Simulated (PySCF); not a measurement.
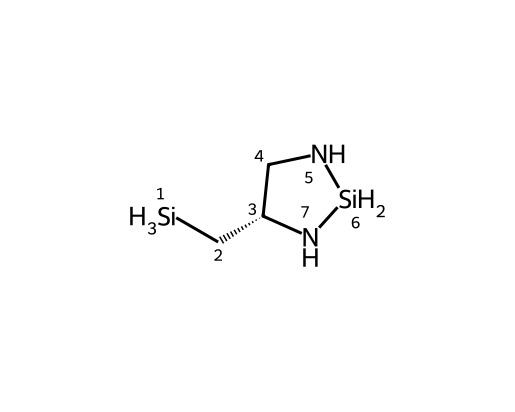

A structural formula, with wedges where it has stereocentres; small numbers name the atoms. The configuration is that of a computed structure (GFN2-xTB).

Question: What are the Cahn–Ingold–Prelog descriptors?

Answer: C3: S.

Question: Write the isomeric SMILES.

Answer: [SiH3]C[C@@H]1CN[SiH2]N1

Time and hardware: the TDDFT CAM-B3LYP/def2-SVPD run behind this (19 atoms in its input) took 1.9 min of wall time on one thread of Arm Neoverse N1, with a peak memory of 1.1 GiB. The host was shared, so the time is rough.
